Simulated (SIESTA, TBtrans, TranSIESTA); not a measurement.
# Green-function transport: Sb chain with an S atom on top of one atom

How does Sb chain with an S atom on top of one atom carry current as the voltage rises? The current runs along the third cell vector; the first and last atoms are layers of the leads.

Calculated with SIESTA 5.4.2, TranSIESTA 5.4.2 and TBtrans 5.4.2; PBEsol, numerical atomic orbitals (DZP), PseudoDojo norm-conserving files converted to PSML; Green functions with half-infinite leads, in the first sound run; inputs show where later runs differ.

## (1) The structure

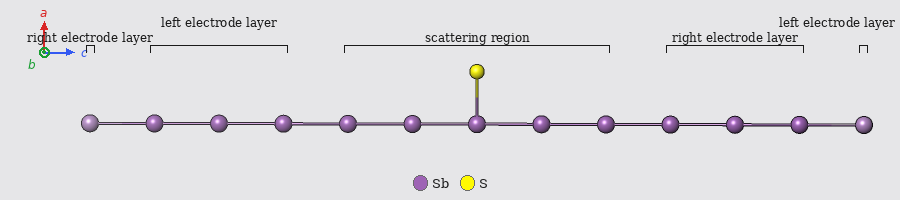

The cell as given, from the side, with the c axis across the page (antimony purple, sulfur yellow). Some periodic images of atoms are drawn too.

The cell holds 12 atoms: 11 Sb and 1 S. Cell: a = 9.000 Å, b = 9.000 Å, c = 30.250 Å, α = 90.0°, β = 90.0°, γ = 90.0°. Regions: left electrode layer, 3 atoms (3 Sb); scattering region, 6 atoms (5 Sb and 1 S); right electrode layer, 3 atoms (3 Sb). Vacuum lies along a and b. The structure's axis is c.

Coordinates:

```xyz
12
Lattice="9.0000 0.0000 0.0000 0.0000 9.0000 0.0000 0.0000 0.0000 30.2500" Properties=species:S:1:pos:R:3
Sb    4.5000    4.5000    1.3750
Sb    4.5000    4.5000    4.1250
Sb    4.5000    4.5000    6.8750
Sb    4.5000    4.5000    9.6250
Sb    4.5000    4.5000   12.3750
Sb    4.5000    4.5000   15.1250
S     6.7273    4.5000   15.1250
Sb    4.5000    4.5000   17.8750
Sb    4.5000    4.5000   20.6250
Sb    4.5000    4.5000   23.3750
Sb    4.5000    4.5000   26.1250
Sb    4.5000    4.5000   28.8750
```

## (2) One principal layer of the lead

First the electrode alone: a periodic run of one principal layer, saved for the self-energies. Its Fermi level is the reference for all that follows.

Contents of ELEC.fdf:

```
SystemLabel ELEC
NumberOfAtoms 3
NumberOfSpecies 2
%block ChemicalSpeciesLabel
  1 51 Sb
  2 16 S
%endblock ChemicalSpeciesLabel
LatticeConstant 1.0 Ang
%block LatticeVectors
  9.000000 0.000000 0.000000
  0.000000 9.000000 0.000000
  0.000000 0.000000 8.250000
%endblock LatticeVectors
AtomicCoordinatesFormat Ang
%block AtomicCoordinatesAndAtomicSpecies
  4.500000 4.500000 1.375000 1
  4.500000 4.500000 4.125000 1
  4.500000 4.500000 6.875000 1
%endblock AtomicCoordinatesAndAtomicSpecies
XC.Functional GGA
XC.Authors PBEsol
PAO.BasisSize DZP
PAO.EnergyShift 0.01 Ry
PAO.SplitNorm 0.15
Mesh.Cutoff 250 Ry
ElectronicTemperature 300 K
Spin non-polarized
MaxSCFIterations 200
SCF.MustConverge true
SCF.DM.Tolerance 0.0001
SCF.H.Tolerance 0.001 eV
SCF.Mixer.Method Pulay
SCF.Mixer.Weight 0.1
SCF.Mixer.History 10
WriteMullikenPop 1
%block kgrid.MonkhorstPack
  1 0 0 0.0
  0 1 0 0.0
  0 0 38 0.0
%endblock kgrid.MonkhorstPack
Diag.ParallelOverK true
TS.HS.Save true
```

Command:

```sh
OMP_NUM_THREADS=1 mpirun -n 2 siesta ELEC.fdf > main.lead.out
```

What it wrote:

```text
[set-up: chosen lines alone; mixer, timer, moment and ruler lines and repeats of a warning are left out throughout]
                           *  WELCOME TO SIESTA  *
reinit: Reading from file ELEC.fdf
reinit: System Label: ELEC
Semicore shell(s) with 10 electrons included in the valence for Sb
%block PAO.Basis                 # Define Basis set
# WARNING: This information might be incomplete!
Sb                    4                    # Species label, number of l-shells
 n=5   0   2                         # n, l, Nzeta
   5.296      3.820
   1.000      1.000
 n=5   1   2                         # n, l, Nzeta
   6.776      4.962
   1.000      1.000
 n=4   2   1                         # n, l, Nzeta
   3.101
   1.000
 n=5   2   1                         # n, l, Nzeta
   6.776
   1.000
S                     2                    # Species label, number of l-shells
 n=3   0   2                         # n, l, Nzeta
   4.449      3.088
   1.000      1.000
 n=3   1   2 P   1                   # n, l, Nzeta, Polarization, NzetaPol
   5.490      3.843
   1.000      1.000
%endblock PAO.Basis
siesta: System type = chain
initatomlists: Number of atoms, orbitals, and projectors:      3    54    54
redata: Spin configuration                          = none
redata: Mesh Cutoff                                 =   250.0000 Ry
redata: Max. number of SCF Iter                     =      200
Total number of electrons:    45.000000
siesta: k-grid: Number of k-points = 20
Attempting to read DM from file... Failed...
InitMesh: MESH = 90 x 90 x 80 = 648000
InitMesh: Mesh cutoff (required, used) =   250.000   259.881 Ry
[...]
iscf     Eharris(eV)        E_KS(eV)     FreeEng(eV)     dDmax    Ef(eV) dHmax(eV)
   scf:    1    -7405.923476    -7402.451937    -7402.458316  0.721962 -3.729100  3.221236
   scf:    2    -7402.568677    -7402.511030    -7402.516534  0.021684 -3.830430  2.759988
   scf:    3    -7402.760051    -7402.655002    -7402.661793  0.111758 -4.391186  0.177958
   scf:    4    -7402.653636    -7402.654763    -7402.661216  0.015548 -4.449903  0.239974
   scf:    5    -7402.656455    -7402.655947    -7402.662812  0.013713 -4.359437  0.015973
   scf:    6    -7402.655946    -7402.655946    -7402.662811  0.000026 -4.359292  0.016561
   scf:    7    -7402.656011    -7402.655982    -7402.662832  0.001269 -4.363861  0.000732
   scf:    8    -7402.655989    -7402.655986    -7402.662832  0.000243 -4.364636  0.003305
mix: Pulay -- inversion failed, > SVD [rank/size] 5 / 7
   scf:    9    -7402.655985    -7402.655985    -7402.662832  0.000027 -4.364530  0.002870
   scf:   10    -7402.655985    -7402.655985    -7402.662832  0.000023 -4.364434  0.002517
   scf:   11    -7402.655985    -7402.655985    -7402.662832  0.000019 -4.364353  0.002219
   scf:   12    -7402.655984    -7402.655984    -7402.662832  0.000064 -4.364050  0.001130
   scf:   13    -7402.655981    -7402.655983    -7402.662832  0.000086 -4.363757  0.000052
SCF Convergence by DM+H criterion
max |DM_out - DM_in|         :     0.0000857426
max |H_out - H_in|      (eV) :     0.0000515193
SCF cycle converged after 13 iterations
[...]
siesta: E_KS(eV) =            -7402.6560
[...]
Max    0.000014    constrained
[...]
siesta: Final energy (eV):
siesta:  Band Struct. =   -1114.966681
siesta:       Kinetic =    4338.830625
siesta:       Hartree =    4809.914660
siesta:         Edftu =       0.000000
siesta:       Eso     =       0.000000
siesta:    Ext. field =       0.000000
siesta:         Exch. =   -1720.532742
siesta:         Corr. =    -112.588688
siesta:     Bulk bias =       0.000000
siesta:   Exch.-corr. =   -1833.121430
siesta:  Ion-electron =  -13950.057767
siesta:       Ion-ion =    -768.222070
siesta:       Ekinion =       0.000000
siesta: D3 dispersion =       0.000000
siesta:         Total =   -7402.655983
siesta:         Fermi =      -4.363757
[...]
WARNING: BASIS_ENTHALPY and BASIS_HARRIS_ENTHALPY files are deprecated. They will be removed in future releases.
[...]
Mulliken Atomic Populations:
Atom #   charge [q] valence [e]  Species
     1     0.000026   14.999974  Sb
     2    -0.000053   15.000053  Sb
     3     0.000026   14.999974  Sb
--------------------
 Total     0.000000
[...]
Job completed
Job completed
```

It took 6.4 s on 2 MPI ranks of Arm Neoverse V1, shared host; peak memory 0.41 GiB.

This step gave:

```
free energy                                    : -7402.6628 eV
Fermi energy                                   : -4.364 eV
orbitals                                       : 54
largest coupling past the next principal layer : 0 eV
```

SIESTA lists orbital radii in bohr. The longest on the lead's atoms, 6.78 bohr, is 3.59 Å, so two such orbitals overlap up to 7.17 Å; the nearest atoms of layers two apart are 11.00 Å apart. The projectors of the pseudopotentials let the Hamiltonian reach a little farther than the overlap.

A principal layer may touch only the next one. The stored Hamiltonian has no element past the next layer.

## (3) The junction at zero bias, case first run

This step: PBEsol, numerical atomic orbitals (DZP), PseudoDojo norm-conserving files converted to PSML; open system by non-equilibrium Green functions (TranSIESTA 5.4.2).

The scattering region is made self-consistent with the leads attached; the density comes from a contour in the complex plane, and the charge is free to flow in or out.

Contents of DEV.fdf:

```
SystemLabel DEV
NumberOfAtoms 12
NumberOfSpecies 2
%block ChemicalSpeciesLabel
  1 51 Sb
  2 16 S
%endblock ChemicalSpeciesLabel
LatticeConstant 1.0 Ang
%block LatticeVectors
  9.000000 0.000000 0.000000
  0.000000 9.000000 0.000000
  0.000000 0.000000 30.250000
%endblock LatticeVectors
AtomicCoordinatesFormat Ang
%block AtomicCoordinatesAndAtomicSpecies
  4.500000 4.500000 1.375000 1
  4.500000 4.500000 4.125000 1
  4.500000 4.500000 6.875000 1
  4.500000 4.500000 9.625000 1
  4.500000 4.500000 12.375000 1
  4.500000 4.500000 15.125000 1
  6.727300 4.500000 15.125000 2
  4.500000 4.500000 17.875000 1
  4.500000 4.500000 20.625000 1
  4.500000 4.500000 23.375000 1
  4.500000 4.500000 26.125000 1
  4.500000 4.500000 28.875000 1
%endblock AtomicCoordinatesAndAtomicSpecies
XC.Functional GGA
XC.Authors PBEsol
PAO.BasisSize DZP
PAO.EnergyShift 0.01 Ry
PAO.SplitNorm 0.15
Mesh.Cutoff 250 Ry
ElectronicTemperature 300 K
Spin non-polarized
MaxSCFIterations 200
SCF.MustConverge true
SCF.DM.Tolerance 0.002
SCF.H.Tolerance 0.03 eV
TS.SCF.DM.Tolerance 0.0001
TS.SCF.H.Tolerance 2.205e-04 Ry
SCF.Mixer.Method Pulay
SCF.Mixer.Weight 0.1
SCF.Mixer.History 10
WriteMullikenPop 1
%block kgrid.MonkhorstPack
  1 0 0 0.0
  0 1 0 0.0
  0 0 5 0.0
%endblock kgrid.MonkhorstPack
%block TS.Elecs
  Left
  Right
%endblock TS.Elecs
%block TS.Elec.Left
  HS ELEC.TSHS
  chemical-potential Left
  semi-inf-direction -A3
  electrode-position 1
  bulk true
  Eta 0.0001 eV
  Out-of-core true
  tbt.Out-of-core false
%endblock TS.Elec.Left
%block TS.Elec.Right
  HS ELEC.TSHS
  chemical-potential Right
  semi-inf-direction +A3
  electrode-position end -1
  bulk true
  Eta 0.0001 eV
  Out-of-core true
  tbt.Out-of-core false
%endblock TS.Elec.Right
%block TS.ChemPots
  Left
  Right
%endblock TS.ChemPots
%block TS.ChemPot.Left
  mu V/2
  contour.eq
    begin
      C-Left
      T-Left
    end
%endblock TS.ChemPot.Left
%block TS.Contour.C-Left
  part circle
  from -50.0 eV + V/2 to -10 kT + V/2
  points 25
  method g-legendre
%endblock TS.Contour.C-Left
%block TS.Contour.T-Left
  part tail
  from prev to inf
  points 10
  method g-fermi
%endblock TS.Contour.T-Left
%block TS.ChemPot.Right
  mu -V/2
  contour.eq
    begin
      C-Right
      T-Right
    end
%endblock TS.ChemPot.Right
%block TS.Contour.C-Right
  part circle
  from -50.0 eV - V/2 to -10 kT - V/2
  points 25
  method g-legendre
%endblock TS.Contour.C-Right
%block TS.Contour.T-Right
  part tail
  from prev to inf
  points 10
  method g-fermi
%endblock TS.Contour.T-Right
TS.Elecs.Neglect.Principal true
TS.Contours.Eq.Pole 2.5 eV
%block TS.Contours.nEq
  neq
%endblock TS.Contours.nEq
%block TS.Contour.nEq.neq
  part line
  from -|V|/2 - 5 kT to |V|/2 + 5 kT
  delta 0.02 eV
  method mid-rule
%endblock TS.Contour.nEq.neq
SaveElectrostaticPotential true
DM.UseSaveDM true
SolutionMethod transiesta
TS.Voltage 0 eV
TS.SCF.dQ.Converge false
TS.Contours.nEq.Eta 0.005 eV
```

Command:

```sh
OMP_NUM_THREADS=1 mpirun -n 2 siesta DEV.fdf > main.scf0.out
```

What it wrote:

```text
[set-up: chosen lines alone; mixer, timer, moment and ruler lines and repeats of a warning are left out throughout]
                           *  WELCOME TO SIESTA  *
reinit: Reading from file DEV.fdf
reinit: System Label: DEV
Semicore shell(s) with 10 electrons included in the valence for Sb
# WARNING: This information might be incomplete!
siesta: System type = chain
initatomlists: Number of atoms, orbitals, and projectors:     12   211   216
redata: Spin configuration                          = none
redata: Mesh Cutoff                                 =   250.0000 Ry
redata: Max. number of SCF Iter                     =      200
Total number of electrons:   171.000000
siesta: k-grid: Number of k-points = 3
ts: Voltage                                         =    0.0000 Volts
ts: Electronic temperature                          =  300.000000 K
ts: Solution method                                 =    BTD
ts:           >> Electrodes <<
ts: >> Left
ts:   Semi-infinite direction for electrode         = negative wrt. E3
ts:   Chemical shift                                =    0.000000 eV
ts:   Electronic temperature                        =  300.000000 K
ts:   Bulk H, S in electrode region                 =    T
ts: >> Right
ts:   Semi-infinite direction for electrode         = positive wrt. E3
ts:   Chemical shift                                =    0.000000 eV
ts:   Electronic temperature                        =  300.000000 K
ts:   Bulk H, S in electrode region                 =    T
ts:            >> Residual contour <<
ts:    Number of poles                              =   16
ts:          >> Equilibrium contour <<
 Left principal cell is perfect!
 Right principal cell is perfect!
Attempting to read DM, EDM from TSDE file... Failed...
Attempting to read DM from file... Failed...
transiesta: Initialization run using siesta
InitMesh: MESH = 90 x 90 x 288 = 2332800
InitMesh: Mesh cutoff (required, used) =   250.000   250.516 Ry
[...]
iscf     Eharris(eV)        E_KS(eV)     FreeEng(eV)     dDmax    Ef(eV) dHmax(eV)
   scf:    1   -27445.767747   -27438.885446   -27438.928540  0.776109 -3.759702  6.932292
   scf:    2   -27440.786837   -27440.337423   -27440.372796  0.117375 -3.788767  7.324954
   scf:    3   -27440.991006   -27440.705653   -27440.740134  0.016922 -3.836790  5.504066
   scf:    4   -27440.628286   -27441.204517   -27441.225491  0.235644 -4.030096  5.112345
   scf:    5   -27441.712530   -27441.628988   -27441.654835  0.119719 -4.095994  2.069098
   scf:    6   -27437.651453   -27440.308699   -27440.325259  0.286610 -4.228068  8.495069
   scf:    7   -27438.923230   -27441.292727   -27441.320895  0.363172 -4.433673  4.841568
   scf:    8   -27441.904091   -27441.797301   -27441.819698  0.126913 -4.421571  0.416000
   scf:    9   -27441.787436   -27441.798628   -27441.820377  0.018925 -4.409104  0.382603
   scf:   10   -27441.729715   -27441.782316   -27441.805794  0.040716 -4.410580  0.959774
   scf:   11   -27441.807316   -27441.796944   -27441.819898  0.012335 -4.402455  0.488217
   scf:   12   -27441.787222   -27441.799465   -27441.821483  0.023691 -4.390223  0.391977
   scf:   13   -27441.803169   -27441.802323   -27441.824685  0.008672 -4.390962  0.071379
   scf:   14   -27441.801689   -27441.802187   -27441.824714  0.003860 -4.391328  0.062641
   scf:   15   -27441.802423   -27441.802326   -27441.824794  0.001368 -4.391264  0.017261
SCF Convergence by DM+H criterion
max |DM_out - DM_in|         :     0.0013678619
max |H_out - H_in|      (eV) :     0.0172609384
SCF cycle converged after 15 iterations
[...]
*  WELCOME TO TRANSIESTA  *
[...]
transiesta: Charge distribution, target =    171.00000
Total charge                  [Q]  :    171.00000
Device                        [D]  :     80.00973
Left                          [E1] :    44.02053
Left                 / device [C1] :     0.98421
Right                         [E2] :    44.02052
Right                / device [C2] :     0.98421
Other                         [O]  :      0.98081
Excess charge                [dQ]  : -2.55795E-13
ts-q:         D        E1        C1        E2        C2         dQ
ts-q:    80.103    44.021     0.981    44.021     0.981  0.870E-01
[...]
iscf     Eharris(eV)        E_KS(eV)     FreeEng(eV)     dDmax    Ef(eV) dHmax(eV)
ts-scf:    1   -32992.906812   -32992.430057   -32992.430057  0.035772 -4.391264  0.615402
ts-q:    79.872    44.021     0.964    44.021     0.964 -0.179E+00
ts-scf:    2   -32989.142415   -32990.883688   -32990.883688  0.038154 -4.391264  1.107088
ts-q:    80.031    44.021     0.975    44.021     0.975  0.184E-02
ts-scf:    3   -32992.937613   -32991.928477   -32991.928477  0.023186 -4.391264  0.064483
ts-q:    80.027    44.021     0.975    44.021     0.975 -0.103E-02
ts-scf:    4   -32991.928892   -32991.928794   -32991.928794  0.002328 -4.391264  0.014530
ts-q:    80.027    44.021     0.976    44.021     0.976 -0.371E-03
ts-scf:    5   -32991.939342   -32991.934062   -32991.934062  0.000737 -4.391264  0.012624
ts-q:    80.026    44.021     0.976    44.021     0.976 -0.200E-03
ts-scf:    6   -32991.943070   -32991.938568   -32991.938568  0.000773 -4.391264  0.006086
ts-q:    80.026    44.021     0.976    44.021     0.976 -0.207E-03
ts-scf:    7   -32991.936268   -32991.937419   -32991.937419  0.000167 -4.391264  0.003999
ts-q:    80.027    44.021     0.976    44.021     0.976 -0.208E-03
ts-scf:    8   -32991.918965   -32991.928193   -32991.928193  0.000644 -4.391264  0.002109
ts-q:    80.027    44.021     0.976    44.021     0.976  0.379E-03
ts-scf:    9   -32991.937423   -32991.932797   -32991.932797  0.000195 -4.391264  0.004697
ts-q:    80.026    44.021     0.976    44.021     0.976 -0.235E-03
ts-scf:   10   -32991.922368   -32991.927595   -32991.927595  0.000205 -4.391264  0.003470
ts-q:    80.027    44.021     0.976    44.021     0.976  0.126E-03
ts-scf:   11   -32991.933317   -32991.930449   -32991.930449  0.000108 -4.391264  0.001099
ts-q:    80.027    44.021     0.976    44.021     0.976  0.594E-04
ts-scf:   12   -32991.929354   -32991.929903   -32991.929903  0.000025 -4.391264  0.000271
SCF Convergence by DM+H criterion
max |DM_out - DM_in|         :     0.0000247670
max |H_out - H_in|      (eV) :     0.0002708070
     Q(TS) - Q(dev)          :     0.0000594467
SCF cycle converged after 12 iterations
[...]
siesta: E_KS(eV) =           -27441.8023
[...]
Max    1.859231    constrained
[...]
Max    1.859231    constrained
[...]
transiesta: Charge distribution, target =    171.00000
Total charge                  [Q]  :    171.00006
Device                        [D]  :     80.02657
Left                          [E1] :    44.02053
Left                 / device [C1] :     0.97582
Right                         [E2] :    44.02052
Right                / device [C2] :     0.97582
Other                         [O]  :      0.98081
Excess charge                [dQ]  :  5.94467E-05
[...]
siesta: Final energy (eV):
siesta:  Band Struct. =   -4168.063211
siesta:       Kinetic =   16017.251563
siesta:       Hartree =   18047.372145
siesta:         Edftu =       0.000000
siesta:       Eso     =       0.000000
siesta:    Ext. field =       0.000000
siesta:         Exch. =   -6386.584874
siesta:         Corr. =    -421.346297
siesta:     Bulk bias =       0.000000
siesta:   Exch.-corr. =   -6807.931171
siesta:  Ion-electron =  -52076.952752
siesta:       Ion-ion =   -2621.542107
siesta:       Ekinion =       0.000000
siesta: D3 dispersion =       0.000000
siesta:         Total =  -27441.802322
ts:         E-dN  =       0.000000
ts:     Band Stru =   -1944.880605
ts:       Kinetic =    7344.339466
ts:      Ion-elec =  -48954.168237
ts:         Total =  -32991.929903
siesta:         Fermi =      -4.391264
siesta: Atomic forces (eV/Ang):
siesta:      1    0.006259   -0.000000    0.188371
siesta:      2   -0.020543    0.000000   -0.099507
siesta:      3    0.005148    0.000000   -0.121764
siesta:      4   -0.020089   -0.000000    0.529730
siesta:      5    0.182973    0.000000   -1.561182
siesta:      6   -1.859231    0.000000    0.000001
siesta:      7    1.554829    0.000000    0.000001
siesta:      8    0.182973   -0.000000    1.561181
siesta:      9   -0.020089    0.000000   -0.529721
siesta:     10    0.005148   -0.000000    0.121778
siesta:     11   -0.020543   -0.000000    0.099502
siesta:     12    0.006259   -0.000000   -0.188389
siesta: ----------------------------------------
siesta:    Tot    0.003093   -0.000000    0.000000
[...]
WARNING: BASIS_ENTHALPY and BASIS_HARRIS_ENTHALPY files are deprecated. They will be removed in future releases.
[...]
Mulliken Atomic Populations:
Atom #   charge [q] valence [e]  Species
     1    -0.001525   15.001525  Sb
     2     0.006579   14.993421  Sb
     3    -0.003891   15.003891  Sb
     4     0.002729   14.997271  Sb
     5     0.030243   14.969757  Sb
     6     0.049700   14.950300  Sb
     7    -0.118028    6.118028  S
     8     0.030243   14.969757  Sb
     9     0.002727   14.997273  Sb
    10    -0.003890   15.003890  Sb
    11     0.006581   14.993419  Sb
    12    -0.001525   15.001525  Sb
--------------------
 Total    -0.000059
[...]
dhscf: Vacuum level (max, mean) =    0.250418    0.042900 eV
[...]
Job completed
Job completed
```

It took 37 s on 2 MPI ranks; peak memory 0.68 GiB.

This step gave:

```
orbitals                         : 211
excess charge of the open region : 5.94e-5 e
```

The open region is not held to a fixed charge; it ends 5.9e-5 electron over neutrality, which is small. The largest force on an atom between the electrode layers and over 3 Å from them is 1.9 eV/Å, so this geometry lies well off its minimum at this level.

[end of part 1 of 4]

[Logs are printed without paths, hosts, clocks, repeated set-up lines and the standing remarks that a program may print on its own settings, such as how far it seeks lower states.]

[Hosts, paths, dates, database ids (printed as entryN), source tags and the programs' standing remarks are cut or masked in the printed files.]

[The hand estimate by Mott's formula is printed only where it lies within 25 % of the full integral.]
